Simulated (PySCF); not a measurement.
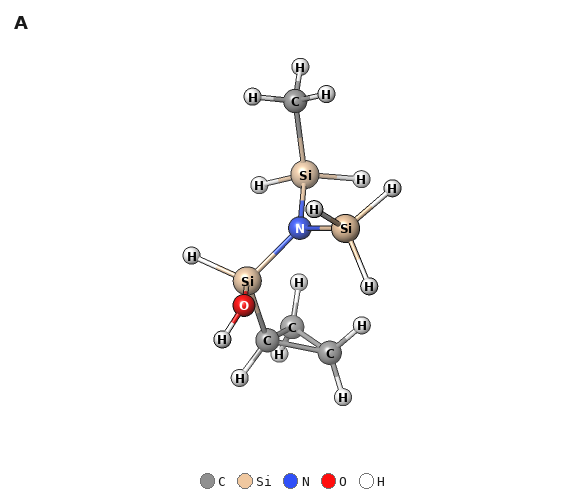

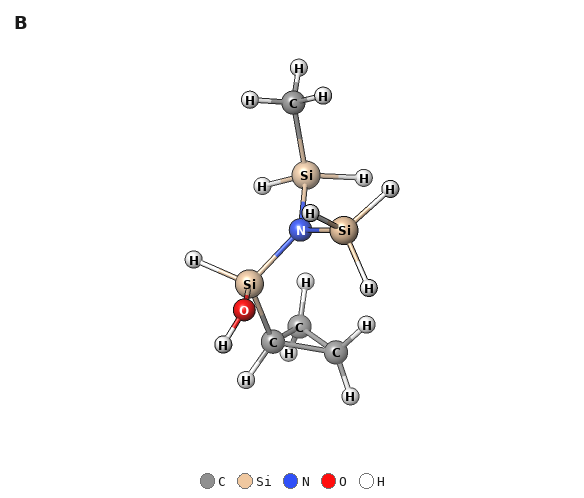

Atoms fade into the background with distance from the viewer. The computed structure is the end point of a GFN2-xTB optimisation. No frequency run is at hand to confirm it as a minimum.

Q: Are A and B the same structure? If not, how do they differ?

A: Yes. They are the same structure, C4H15NOSi3 (C[SiH2]N([SiH3])[Si@H](O)C1CC1), seen from two directions: a rotation takes one into the other. The geometry is chiral (C1), so its mirror image would differ.

Run time: the PBE0/pcSseg-1 NMR shielding run behind this (24 atoms in its input) took 2.5 min of wall time on one thread of Intel Xeon at 2.5 GHz, with a peak memory of 1.2 GiB. The host was shared with other jobs, which can slow a run.
